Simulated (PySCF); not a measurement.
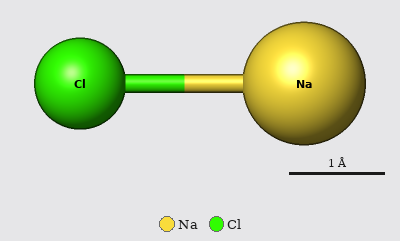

Fig. 1: The structure as given in the input (ball-and-stick view, seen at an oblique angle). Sticks mark near contacts. Bond lengths as drawn: Cl–Na 2.36 Å.

**Single-point calculation, with input and output: NaCl (charge −1)**

- system: NaCl, charge −1, multiplicity 2
- method: PBE/aug-cc-pVTZ, UKS (PySCF 2.14.0)

The geometry is that of the parent species in another charge or spin state. The geometry comes from this level: PBE0-D4/def2-TZVP.

Input file (job.py):
```python
from pyscf import gto, dft

system = gto.M(
    atom='''
Na    -1.870073     0.574666    -0.976988
Cl     1.925820    -0.688238     0.984547
''',
    max_memory=1860,
    verbose=3,
    basis='aug-cc-pvtz',
    unit='bohr',
    charge=-1,
    spin=1,
)

calc0 = dft.UKS(system, xc='pbe')
calc0.grids.level = 5
calc0.conv_tol = 1e-10
calc0.kernel()
if not calc0.converged:
    calc0 = calc0.newton().run(calc0.mo_coeff, calc0.mo_occ)

energy = calc0.e_tot
print(f'total energy: {energy:.8f} hartree')
```

Machine: 1 thread of Arm Neoverse V1, 24 GiB of memory available, shared host.

Command:
```bash
OMP_NUM_THREADS=1 python job.py
```

Log:
```
WARN: HOMO -0.0870950153782459 >= LUMO -0.0870950153782468

WARN: HOMO 0.0759666409918528 >= LUMO 0.0759791104445558

converged SCF energy = -622.311184933282  <S^2> = 0.75010763  2S+1 = 2.0001076
total energy: -622.31118493 hartree
```

Summary:

| quantity | value |
| --- | --- |
| outcome | converged |
| total energy | −622.311185 hartree |
| basis functions | 100 |
| ⟨S²⟩ | 0.750 |
| wall time | 13 s |
| peak memory | 0.48 GiB |

Remarks:

Further notes kept with the run: dipole of an ion depends on the origin.
